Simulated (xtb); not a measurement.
**Run report: C4H6Cl2Si, geometry relaxation (part 1 of 4)**

System: C4H6Cl2Si (Si(vinyl)2Cl2).
Method: GFN0-xTB (xtb 6.7.1).

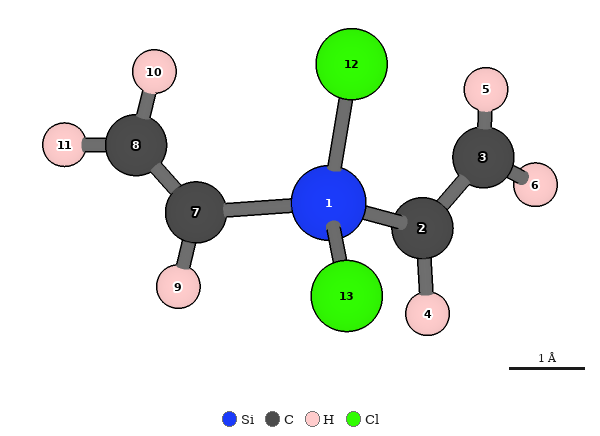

Fig. 1: The structure as given in the input (ball-and-stick view, seen at a tilt; atoms are numbered from 1 in the order of the input). Bond lengths as drawn: Cl–Si 1.98 to 2.02 Å, C–C 1.23 to 1.31 Å, C–H 0.93 to 1.20 Å and C–Si 1.84 to 1.86 Å.

**The input (struc.tmol)**
```
$coord
     -0.941763911468     -0.806761877125     -1.021415867621  si
     -1.436267443761     -1.185292917149      2.441658433845  c
     -2.717312783644      0.510263848171      3.700990820557  c
     -0.719551016474     -3.151193901858      3.294831984591  h
     -3.349823014818      2.081136483789      3.231167111453  h
     -2.790520773712      0.024585336881      5.859379308321  h
      2.351027168908     -0.420993186044     -2.078982196007  c
      3.486733672547      1.522438955044     -2.680463124214  c
      3.451320204972     -2.047480461510     -1.615186713240  h
      2.411139356933      3.149304175734     -3.078231576187  h
      5.353329549407      1.914368153291     -3.077381199431  h
     -2.934026575616      2.212359065883     -2.254877903687  cl
     -2.299154186787     -3.750312672410     -2.889013299328  cl
$end
```

**File .CHRG**
```
0
```

**File .UHF**
```
0
```

Hardware: 1 thread of Intel Xeon @ 2.50GHz (Skylake/Cascade Lake), 189 GiB of memory available, shared host.

Launch command:
```bash
xtb --gfn 0 --opt vtight --parallel 1 -- struc.tmol | tee xtb.out
```

**Output**
```
* xtb version 6.7.1
   ID    Z sym.   atoms
    1   14 si     1
    2    6 c      2, 3, 7, 8
    3    1 h      4-6, 9-11
    4   17 cl     12, 13

           -------------------------------------------------
          |                Calculation Setup                |
           -------------------------------------------------

          program call               : xtb --gfn 0 --opt vtight --parallel 1 -- struc.tmol
          coordinate file            : struc.tmol
          omp threads                :                     1

           -------------------------------------------------
          |                 G F N 0 - x T B                 |
           -------------------------------------------------

      * Hamiltonian:
        H0-scaling (s, p, d)           2.000000    2.486800    2.270000
        zeta-weighting                 1.000000
      * Dispersion:
        s8                             2.850000
        a1                             0.800000
        a2                             4.600000
        s9                             0.000000
      * Repulsion:
        kExp                           1.500000
        rExp                           1.000000
      * Coulomb:
        alpha                          0.000000
        third order                    atomic
        anisotropic                    false
      * Polar bond correction:
        rad-shift                      0.053700
        strength                      -0.012900
        en-exp                         3.484700
        en-scale                       0.509700

          ...................................................
          :                      SETUP                      :
          :.................................................:
          :  # basis functions                  58          :
          :  # atomic orbitals                  55          :
          :  # shells                           29          :
          :  # electrons                        40          :
          :  electronic temp.          300.0000000     K    :
          :  accuracy                    1.0000000          :
          :  -> integral cutoff          0.2500000E+02      :
          :  -> integral neglect         0.1000000E-07      :
          ...................................................
  Checking positiv definite overlap ...  done.

         #    Occupation            Energy/Eh            Energy/eV
      -------------------------------------------------------------
         1        2.0000           -0.9724903             -26.4628
       ...           ...                  ...                  ...
        14        2.0000           -0.4658375             -12.6761
        15        2.0000           -0.4613389             -12.5537
        16        2.0000           -0.4549495             -12.3798
        17        2.0000           -0.4512275             -12.2785
        18        2.0000           -0.4430423             -12.0558
        19        2.0000           -0.4361752             -11.8689
        20        2.0000           -0.4251044             -11.5677 (HOMO)
        21                         -0.2774908              -7.5509 (LUMO)
        22                         -0.2456777              -6.6852
        23                         -0.2146951              -5.8422
        24                         -0.1714584              -4.6656
        25                         -0.1549641              -4.2168
       ...                                ...                  ...
        55                          0.8833841              24.0381
      -------------------------------------------------------------
                  HL-Gap            0.1476136 Eh            4.0168 eV
             Fermi-level            0.0000000 Eh            0.0000 eV

 EHT (total)                   0 d,  0 h,  0 min,  0.011 sec
 EHT setup                      ...        0 min,  0.000 sec (  1.604%)
 Coordination number            ...        0 min,  0.000 sec (  0.635%)
 EEQ model density              ...        0 min,  0.000 sec (  0.838%)
 D4 Dispersion                  ...        0 min,  0.000 sec (  2.216%)
 Integral evaluation            ...        0 min,  0.004 sec ( 31.881%)
 Cholesky factorization         ...        0 min,  0.000 sec (  1.365%)
 Zeroth order Hamiltonian       ...        0 min,  0.001 sec ( 11.498%)
 Gradient calculation           ...        0 min,  0.005 sec ( 48.004%)

         :::::::::::::::::::::::::::::::::::::::::::::::::::::
         ::                     SUMMARY                     ::
         :::::::::::::::::::::::::::::::::::::::::::::::::::::
         :: total energy             -22.090012183983 Eh    ::
         :: gradient norm              0.330340162354 Eh/a0 ::
         :: HOMO-LUMO gap              4.016770758808 eV    ::
         ::.................................................::
         :: H0 energy                -22.344654842078 Eh    ::
         :: repulsion energy           0.361192726740 Eh    ::
         :: electrostat energy        -0.101345335937 Eh    ::
         :: -> Gsolv                   0.000000000000 Eh    ::
         ::    -> Gsasa                0.000000000000 Eh    ::
         ::    -> Gshift               0.000000000000 Eh    ::
         :: dispersion energy         -0.005204732708 Eh    ::
         :: short-range corr.          0.000000000000 Eh    ::
         :: add. restraining           0.000000000000 Eh    ::
         :: total charge              -0.000000000000 e     ::
         :::::::::::::::::::::::::::::::::::::::::::::::::::::

      -----------------------------------------------------------
     |                   =====================                   |
     |                        A N C O P T                        |
     |                   =====================                   |
     |               Approximate Normal Coordinate               |
     |                Rational Function Optimizer                |
      -----------------------------------------------------------
      -----------------------------------------------------------
     |                   =====================                   |
     |                        A N C O P T                        |
     |                   =====================                   |
     |               Approximate Normal Coordinate               |
     |                Rational Function Optimizer                |
      -----------------------------------------------------------

          ...................................................
          :                      SETUP                      :
          :.................................................:
          :   optimization level         verytight          :
          :   max. optcycles                   260          :
          :   ANC micro-cycles                  20          :
          :   degrees of freedom                33          :
          :.................................................:
          :   RF solver                   davidson          :
          :   write xtbopt.log                true          :
          :   linear?                        false          :
          :   energy convergence         0.1000000E-06 Eh   :
          :   grad. convergence          0.2000000E-03 Eh/α :
          :   maxmium RF displ.          1.0000000          :
          :   Hlow (freq-cutoff)         0.1000000E-01      :
          :   Hmax (freq-cutoff)         5.0000000          :
          :   S6 in model hess.         20.0000000          :
          ...................................................

generating ANC from exact Hessian ...
Using Lindh-Hessian (1995)
 Shifting diagonal of input Hessian by    8.4273104780398789E-003
 Lowest  eigenvalues of input Hessian
    0.000000    0.000000    0.000000    0.000000    0.000000    0.000000
    0.010000    0.010720    0.012263    0.013379    0.014473    0.014963
    0.016121    0.018503    0.030668    0.036938    0.046094    0.053925
 Highest eigenvalues
    0.934730    1.089940    1.513825    1.690021    2.064723    2.361935

........................................................................
.............................. CYCLE    1 ..............................
........................................................................
     Diagonalization            ...        0 min,  0.001 sec
 * total energy  :   -22.0900122 Eh     change        0.0000000E+00 Eh
   gradient norm :     0.3303401 Eh/α   predicted     0.0000000E+00 (   0.00%)
   displ. norm   :     0.3501085 α      lambda       -0.8571691E-01
   maximum displ.:     0.1307498 α      in ANC's #30, #15, #28, ...

........................................................................
.............................. CYCLE    2 ..............................
........................................................................
     Diagonalization            ...        0 min,  0.001 sec
 * total energy  :   -22.1399190 Eh     change       -0.4990685E-01 Eh
   gradient norm :     0.0755334 Eh/α   predicted    -0.4811186E-01 (  -3.60%)
   displ. norm   :     0.2596370 α      lambda       -0.1074184E-01
   maximum displ.:     0.0856928 α      in ANC's #19, #9, #10, ...

........................................................................
.............................. CYCLE    3 ..............................
........................................................................
     Diagonalization            ...        0 min,  0.001 sec
 * total energy  :   -22.1460722 Eh     change       -0.6153190E-02 Eh
   gradient norm :     0.0248624 Eh/α   predicted    -0.5732981E-02 (  -6.83%)
   displ. norm   :     0.1375967 α      lambda       -0.1313982E-02
   maximum displ.:     0.0700187 α      in ANC's #3, #9, #4, ...

........................................................................
.............................. CYCLE    4 ..............................
........................................................................
     Diagonalization            ...        0 min,  0.001 sec
 * total energy  :   -22.1469135 Eh     change       -0.8412494E-03 Eh
   gradient norm :     0.0134050 Eh/α   predicted    -0.6694295E-03 ( -20.42%)
   displ. norm   :     0.1584234 α      lambda       -0.8324070E-03
   maximum displ.:     0.1101291 α      in ANC's #3, #2, #5, ...

........................................................................
.............................. CYCLE    5 ..............................
........................................................................
     Diagonalization            ...        0 min,  0.001 sec
 * total energy  :   -22.1472954 Eh     change       -0.3818759E-03 Eh
   gradient norm :     0.0091312 Eh/α   predicted    -0.4266486E-03 (  11.72%)
   displ. norm   :     0.0691893 α      lambda       -0.2263025E-03
   maximum displ.:     0.0441531 α      in ANC's #8, #7, #6, ...

........................................................................
.............................. CYCLE    6 ..............................
........................................................................
     Diagonalization            ...        0 min,  0.001 sec
 * total energy  :   -22.1474245 Eh     change       -0.1291392E-03 Eh
   gradient norm :     0.0054366 Eh/α   predicted    -0.1136927E-03 ( -11.96%)
   displ. norm   :     0.0341116 α      lambda       -0.6259969E-04
   maximum displ.:     0.0194027 α      in ANC's #4, #2, #3, ...

........................................................................
.............................. CYCLE    7 ..............................
........................................................................
     Diagonalization            ...        0 min,  0.001 sec
 * total energy  :   -22.1474590 Eh     change       -0.3455651E-04 Eh
   gradient norm :     0.0023271 Eh/α   predicted    -0.3133544E-04 (  -9.32%)
   displ. norm   :     0.0217589 α      lambda       -0.1478206E-04
   maximum displ.:     0.0110782 α      in ANC's #5, #10, #8, ...

........................................................................
.............................. CYCLE    8 ..............................
........................................................................
     Diagonalization            ...        0 min,  0.001 sec
 * total energy  :   -22.1474679 Eh     change       -0.8823545E-05 Eh
   gradient norm :     0.0010049 Eh/α   predicted    -0.7394001E-05 ( -16.20%)
   displ. norm   :     0.0246593 α      lambda       -0.5202503E-05
   maximum displ.:     0.0123749 α      in ANC's #3, #10, #8, ...

........................................................................
.............................. CYCLE    9 ..............................
........................................................................
     Diagonalization            ...        0 min,  0.001 sec
 * total energy  :   -22.1474723 Eh     change       -0.4422231E-05 Eh
   gradient norm :     0.0007530 Eh/α   predicted    -0.2600940E-05 ( -41.18%)
   displ. norm   :     0.0222150 α      lambda       -0.2545950E-05
   maximum displ.:     0.0122131 α      in ANC's #6, #1, #3, ...
```

The xtb run behind this (13 atoms in its input) needed 0.33 s on one thread of Intel Xeon at 2.5 GHz (Skylake/Cascade Lake). The machine was shared, so the time is rough.
